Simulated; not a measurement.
**CH6ClMgN: density, localisation and related maps**

The calculation's input:

```
crystal:
  periodic: [false, false, false]
  atoms:
    - {symbol: Mg, position_ang: [-0.085984, -0.633729, -1.108488]}
    - {symbol: C, position_ang: [0.057774, -0.248936, 1.475693]}
    - {symbol: Cl, position_ang: [-0.204448, -2.827587, -1.209584]}
    - {symbol: H, position_ang: [0.957484, 0.201428, 1.046148]}
    - {symbol: N, position_ang: [-0.015334, 1.177971, -1.608955]}
    - {symbol: H, position_ang: [-0.835361, 0.283246, 1.135189]}
    - {symbol: H, position_ang: [0.116416, -0.137883, 2.557085]}
    - {symbol: H, position_ang: [-0.002094, -1.320207, 1.259687]}
    - {symbol: H, position_ang: [-0.040719, 1.531690, -2.553484]}
    - {symbol: H, position_ang: [0.052166, 1.974007, -0.993290]}
basis:
  gaussian: {orbitals: def2-TZVPP}
hamiltonian: {xc: pbe0, dispersion: d4}
output: {orbitals: {seedname: orbitals}}
```

Run with:

```sh
dft run in.yaml --threads 4 --pin off --events-out ev --progress --plain --max-ram 9574MiB
```

The product side of a reaction path; geometry: PBE0-D4/def2-TZVP; a saddle point, not a minimum.

All numbers below come from RKS PBE0-D4/def2-TZVPP.

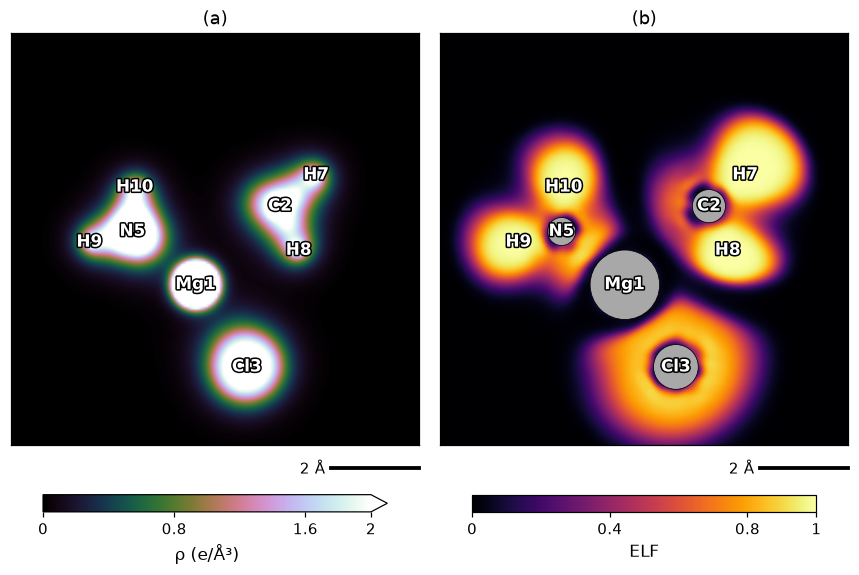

Figure 1. (a) electron density; (b) ELF on the plane of atoms Mg1, C2 and H8. Grey discs cover the atomic cores in the ELF map.

Describe what can be read from this map.

Answer.
- The plane passes through Mg, C, Cl, N and H nuclei.
- Mg–N (1.88 Å): the density is about 0.6 e/Å³ at the midpoint; the ELF peaks at about 0.90 in the valence shell of N, 0.7 Å from its nucleus, and falls to about 0.10 next to Mg; a largely ionic contact.
- Mg–Cl (2.20 Å): ρ at the midpoint is about 0.55 e/Å³; the ELF peaks at about 0.85 in the valence shell of Cl, 0.8 Å from its nucleus, and falls to about 0.05 next to Mg (an ionic contact with no shared pair).
- C–Mg (2.62 Å): ρ at the midpoint is about 0.11 e/Å³, with its minimum of 0.07 e/Å³ about 1.5 Å from C; the ELF peaks at about 0.60 in the valence shell of C, 0.7 Å from its nucleus, and is about 0.20 at the midpoint.
- N–H (1.01 Å): ρ is about 2.8 e/Å³ halfway; the ELF climbs to about 1 towards the hydrogen, as it does in any bond to H (a covalent bond by its length).
- C–H (1.09 Å): ρ is about 2 e/Å³ halfway; the ELF climbs to about 1 towards the hydrogen: a covalent bond by its length.

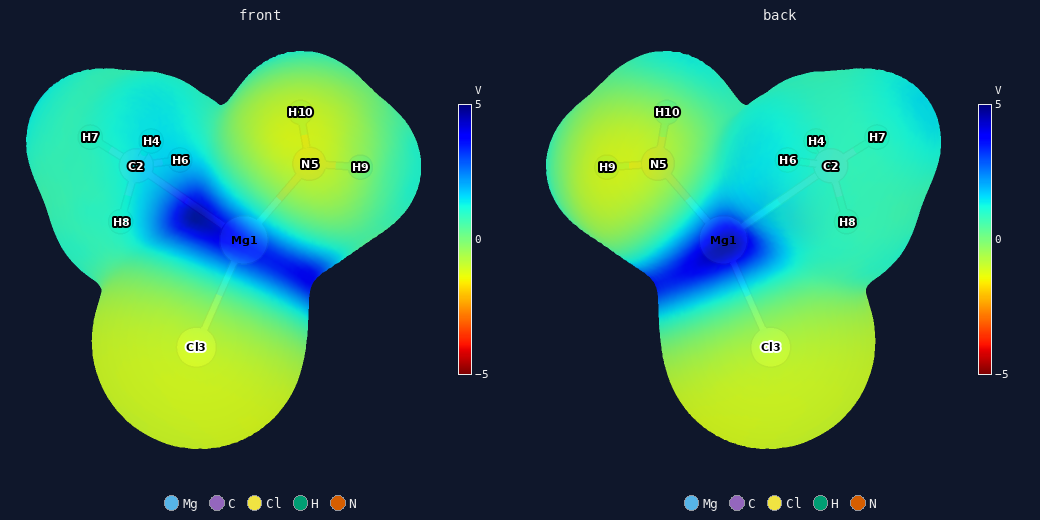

Figure 2. The molecular electrostatic potential painted on the density surface at 0.002 e/bohr³, seen from the front and from behind; the colour scale runs from red (negative) to blue (positive).

Where is the surface potential most negative and most positive?

Answer. The most negative region (about −1.2 V, or −28 kcal/mol for a unit charge) lies over N5, the most positive (about +4.4 V, or +101 kcal/mol for a unit charge) over Mg1. N5 is a likely acceptor of a hydrogen bond.

Timing: the PBE0-D4/def2-TZVPP run behind this (10 atoms in its input) took 2.6 s on 4 threads of Arm Neoverse V1. The host was shared, so the time is rough. The program was a development build.
